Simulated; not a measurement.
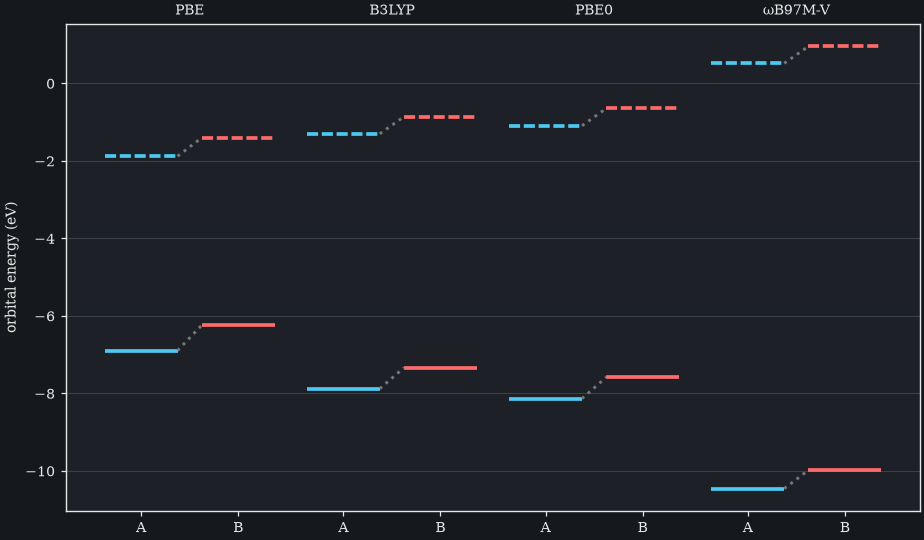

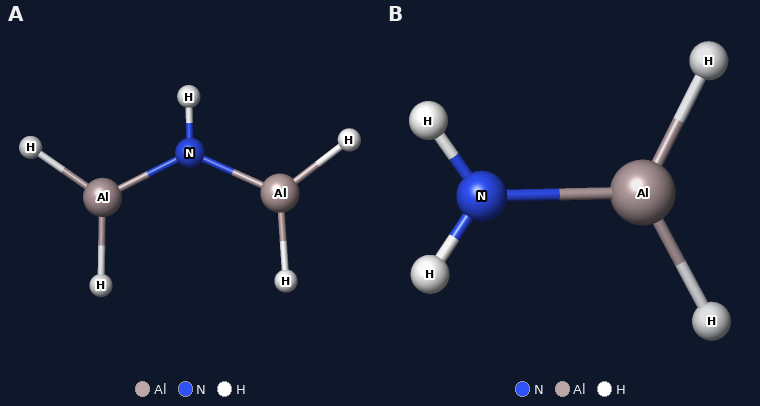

One change: A, Al₂NH₅ (SMILES [AlH2][NH][AlH2]), becomes B, AlNH₄ (SMILES [NH2][AlH2]). AlH₂ on N is replaced by H. HOMO (solid) and LUMO (dashed) computed in def2-TZVPP at PBE0-D4/def2-TZVP geometries, both minima by their frequencies, gas phase. Empty levels above zero depend strongly on the basis.

Q: What does the change do to HOMO and LUMO?

A: PBE: the HOMO rises by 0.66 eV, the LUMO rises by 0.48 eV, and the separation goes from 5.02 to 4.84 eV. B3LYP: the HOMO rises by 0.54 eV, the LUMO rises by 0.44 eV, and the separation goes from 6.58 to 6.48 eV. PBE0: the HOMO rises by 0.55 eV, the LUMO rises by 0.45 eV, and the separation goes from 7.04 to 6.93 eV. ωB97M-V: the HOMO rises by 0.47 eV, the LUMO rises by 0.44 eV, and the separation goes from 10.97 to 10.94 eV.

Q: Do the functionals agree on the effect?

A: They agree on the direction for both levels; the HOMO shift lies between 0.47 and 0.66 eV and the LUMO shift between 0.44 and 0.48 eV, while the separations themselves differ by up to 6.1 eV between functionals.
